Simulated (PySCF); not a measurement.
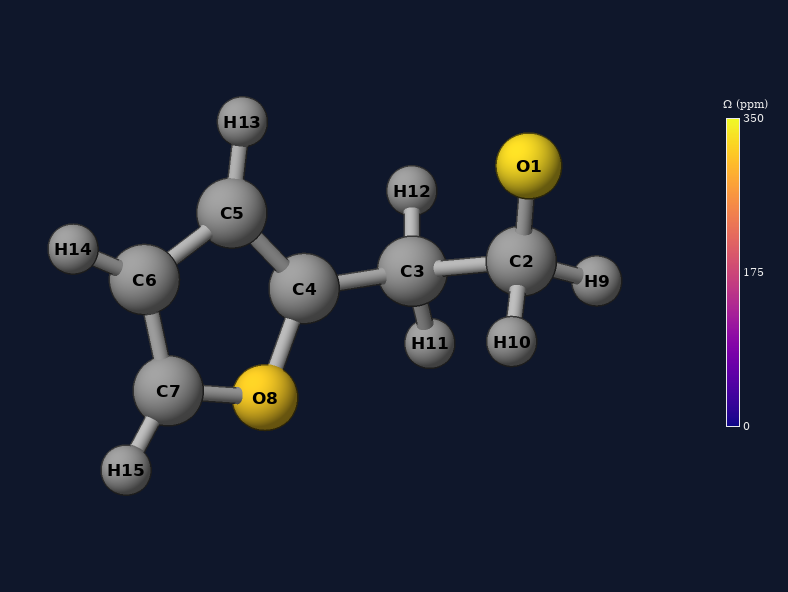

The O atoms are coloured by the span of their shielding tensor. State: charge −1, singlet. Geometry: an end point of a reaction path computed with GFN2-xTB. Level of theory: GIAO PBE0/pcSseg-1 NMR shielding, non-relativistic, gas phase (PySCF 2.14.0). Principal shieldings σ11 ≤ σ22 ≤ σ33, span Ω = σ33 − σ11, skew κ = 3(σiso − σ22)/Ω.

Give the shielding tensors of the O atoms.

| atom | σ11 | σ22 | σ33 | σiso | Ω | κ |
| --- | --- | --- | --- | --- | --- | --- |
| O1 | −11.4 | 210.4 | 315.2 | 171.4 | 326.6 | −0.36 |
| O8 | −86.1 | −31.1 | 229.4 | 37.4 | 315.5 | 0.65 |

Shieldings and span in ppm.

Run time: the PBE0/pcSseg-1 NMR shielding run behind this (15 atoms in its input) needed 20 s on one thread of Arm Neoverse V1, with a peak memory of 0.77 GiB. The host was shared with other jobs.
